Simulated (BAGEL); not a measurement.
# HF/def2-SVP (density fitting with qzvpp-jkfit) run of C2CuNO (Cu(CO)(CN))

What is the vertical ionisation energy of C2CuNO (Cu(CO)(CN)) at HF/def2-SVP (density fitting with qzvpp-jkfit)? 

The results are computed with BAGEL 1.2.2.

15 further runs of the same task are left out: 13 that didn't finish, 2 set aside as unsound or not needed.

## (1) The molecule

C2CuNO: 5 atoms, total charge 0, spin state singlet. As SMILES, `N#[C][Cu]<-[C-]#[O+]`. The shape comes from GFN2-xTB, which is rough for such elements, and wasn't checked as a minimum.

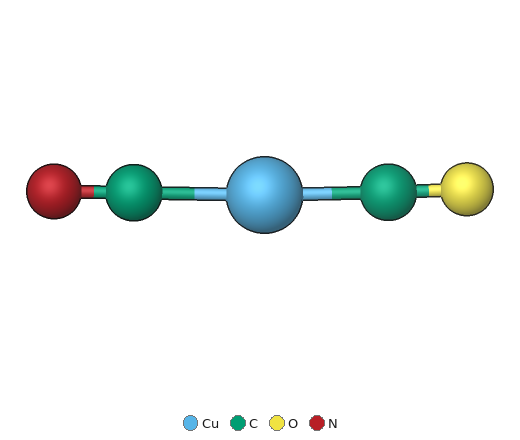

Viewed from a chosen angle; copper blue, carbon teal, oxygen yellow, nitrogen red.

## (2) The energy at HF/def2-SVP (density fitting with qzvpp-jkfit)

hf.json reads:

```json
{ "bagel": [

{
  "title": "molecule",
  "basis": "svp",
  "df_basis": "qzvpp-jkfit",
  "angstrom": true,
  "geometry": [
    { "atom": "Cu", "xyz": [   -0.004320,    0.041440,    0.042760 ] },
    { "atom": "C", "xyz": [    0.003950,    0.020710,    1.832690 ] },
    { "atom": "O", "xyz": [    0.011930,   -0.009990,    2.965780 ] },
    { "atom": "C", "xyz": [   -0.006560,   -0.011060,   -1.844330 ] },
    { "atom": "N", "xyz": [   -0.005010,   -0.041100,   -2.996910 ] }
  ]
},
{ "title": "hf" },
{ "title": "print", "file": "orbitals.molden", "orbitals": true }

]}
```

Command:

```
$ BAGEL_NUM_THREADS=1 BAGEL hf.json > hf.out
```

Log:

```text
* using 1 threads per process

  ===============================================================
  ===============================================================

  *** Geometry ***

  { "atom" : "Cu", "xyz" : [     -0.008164,      0.078310,      0.080805 ] },
  { "atom" : "C", "xyz" : [      0.007464,      0.039136,      3.463282 ] },
  { "atom" : "O", "xyz" : [      0.022544,     -0.018878,      5.604512 ] },
  { "atom" : "C", "xyz" : [     -0.012397,     -0.020900,     -3.485279 ] },
  { "atom" : "N", "xyz" : [     -0.009468,     -0.077668,     -5.663339 ] },

  Number of auxiliary basis functions:      568

  Since a DF basis is specified, we compute 2- and 3-index integrals:
    o Being stored without compression. Storage requirement is 0.034 GB

  Number of basis functions:       87
  Number of electrons      :       56

    * METHOD: MOLECULE                             0.33

  *** RHF ***

  === Nuclear Repulsion ===
   239.2502133686

      * DIIS with orbital gradients will be used.

  === RHF iteration (svp) ===
      0      -1842.98314785          0.03022121           0.11
      1      -1841.89374754          0.06373493           0.11
      2      -1843.55813961          0.00833825           0.11
      3      -1843.58847341          0.00244470           0.11
      4      -1843.59228391          0.00043616           0.10
      5      -1843.59250690          0.00011747           0.11
      6      -1843.59252875          0.00004856           0.10
      7      -1843.59253210          0.00002802           0.11
      8      -1843.59253332          0.00001330           0.11
      9      -1843.59253365          0.00000777           0.10
     10      -1843.59253371          0.00000326           0.11
     11      -1843.59253372          0.00000154           0.11
     12      -1843.59253372          0.00000060           0.11
     13      -1843.59253372          0.00000024           0.10
     14      -1843.59253372          0.00000013           0.10
     15      -1843.59253372          0.00000006           0.11
     16      -1843.59253372          0.00000005           0.10
     17      -1843.59253372          0.00000002           0.10
     18      -1843.59253372          0.00000001           0.10
     19      -1843.59253372          0.00000001           0.10
    * SCF iteration converged.

    * Permanent dipole moment:
           (   -0.002456,    -0.086651,    -3.284351) a.u.

    * METHOD: HF                                   2.37

    * METHOD: PRINT                                0.02

  ===============================================================
```

Run time: 2.9 s. Hardware: 1 thread of Arm Neoverse V1, shared host; peak memory 0.14 GiB.

## (3) The doublet cation

job.json reads:

```json
{ "bagel" : [

{
  "title" : "molecule",
  "basis" : "svp",
  "df_basis" : "qzvpp-jkfit",
  "angstrom" : "true",
  "geometry" : [
    { "atom" : "Cu", "xyz" : [      -0.004320,       0.041440,       0.042760 ] },
    { "atom" : "C", "xyz" : [       0.003950,       0.020710,       1.832690 ] },
    { "atom" : "O", "xyz" : [       0.011930,      -0.009990,       2.965780 ] },
    { "atom" : "C", "xyz" : [      -0.006560,      -0.011060,      -1.844330 ] },
    { "atom" : "N", "xyz" : [      -0.005010,      -0.041100,      -2.996910 ] }
  ]
},

{
  "title" : "uhf",
  "charge" : 1,
  "nopen" : 1
},

{
  "title" : "print",
  "file" : "orbitals.molden",
  "orbitals" : "true"
}

]}
```

Command:

```
$ BAGEL_NUM_THREADS=1 BAGEL job.json > job.out
```

Log:

```text
* using 1 threads per process

  ===============================================================
  ===============================================================

  *** Geometry ***

  { "atom" : "Cu", "xyz" : [     -0.008164,      0.078310,      0.080805 ] },
  { "atom" : "C", "xyz" : [      0.007464,      0.039136,      3.463282 ] },
  { "atom" : "O", "xyz" : [      0.022544,     -0.018878,      5.604512 ] },
  { "atom" : "C", "xyz" : [     -0.012397,     -0.020900,     -3.485279 ] },
  { "atom" : "N", "xyz" : [     -0.009468,     -0.077668,     -5.663339 ] },

  Number of auxiliary basis functions:      568

  Since a DF basis is specified, we compute 2- and 3-index integrals:
    o Being stored without compression. Storage requirement is 0.034 GB

  Number of basis functions:       87
  Number of electrons      :       56

    * METHOD: MOLECULE                             0.33

  *** Open-shell HF ***

  === Nuclear Repulsion ===
   239.2502133686

      * DIIS with orbital gradients will be used.

  === UHF iteration (svp) ===
      0      -1842.61706523          0.05824423           0.21
      1      -1842.04634540          0.10210518           0.20
      2      -1842.33935362          0.06871430           0.20
      3      -1843.19245975          0.00873065           0.19
      4      -1843.20618889          0.00539990           0.20
      5      -1843.21143915          0.00229706           0.20
      6      -1843.21636914          0.00203474           0.20
      7      -1843.22148756          0.00152936           0.20
      8      -1843.22605101          0.00093335           0.20
      9      -1843.22804014          0.00056567           0.20
     10      -1843.22927646          0.00050643           0.20
     11      -1843.22896212          0.00080852           0.20
     12      -1843.22992966          0.00012853           0.20
     13      -1843.23014688          0.00008841           0.20
     14      -1843.23028015          0.00006508           0.21
     15      -1843.23044002          0.00004916           0.21
     16      -1843.23057163          0.00002743           0.20
     17      -1843.23057659          0.00001896           0.20
     18      -1843.23057693          0.00001707           0.20
     19      -1843.23057722          0.00001535           0.21
     20      -1843.23057775          0.00001317           0.20
     21      -1843.23057822          0.00001232           0.20
     22      -1843.23057929          0.00000960           0.19
     23      -1843.23058029          0.00000529           0.21
     24      -1843.23058050          0.00000307           0.21
     25      -1843.23058054          0.00000147           0.21
     26      -1843.23058054          0.00000084           0.21
     27      -1843.23058054          0.00000050           0.21
     28      -1843.23058054          0.00000037           0.21
     29      -1843.23058055          0.00000028           0.21
     30      -1843.23058055          0.00000021           0.21
     31      -1843.23058055          0.00000018           0.21
     32      -1843.23058055          0.00000015           0.20
     33      -1843.23058055          0.00000011           0.20
     34      -1843.23058055          0.00000008           0.20
     35      -1843.23058055          0.00000006           0.20
     36      -1843.23058055          0.00000004           0.20
     37      -1843.23058055          0.00000004           0.20
     38      -1843.23058055          0.00000004           0.20
     39      -1843.23058055          0.00000003           0.20
     40      -1843.23058055          0.00000003           0.21
     41      -1843.23058055          0.00000003           0.20
     42      -1843.23058055          0.00000002           0.20
     43      -1843.23058055          0.00000002           0.21
     44      -1843.23058055          0.00000001           0.20
     45      -1843.23058055          0.00000001           0.21
     46      -1843.23058055          0.00000001           0.21
     47      -1843.23058055          0.00000001           0.21
    * SCF iteration converged.

    * S^2 (UHF) is 0.9796

    * Permanent dipole moment:
           (    0.004403,    -0.004187,     1.195447) a.u.

    * METHOD: UHF                                  9.97

    * METHOD: PRINT                                0.02

  ===============================================================
```

Run time: 11 s. Hardware: 1 thread of Arm Neoverse V1, shared host; peak memory 0.14 GiB.

## (4) Outcome

At HF/def2-SVP (density fitting with qzvpp-jkfit):

| quantity | value |
| --- | --- |
| singlet C2CuNO: total energy | -1843.59253 Eh |
| singlet C2CuNO: dipole moment | 8.35 D |
| singlet C2CuNO: HOMO energy | -11.18 eV |
| singlet C2CuNO: LUMO energy | 0.96 eV |
| singlet C2CuNO: HOMO–LUMO gap | 12.14 eV |
| doublet cation: total energy | -1843.23058 Eh |
| doublet cation: ⟨S²⟩ | 0.980 |
| vertical ionisation energy (to the doublet cation) | 9.849 eV |

Removing an electron at fixed nuclei costs 9.85 eV (950 kJ/mol). −ε(HOMO) before ionisation, 11.18 eV, is 1.33 eV above this ionisation energy. ⟨S²⟩ (doublet cation) is 0.98 where a pure doublet has 0.75: the reference is spin-contaminated.
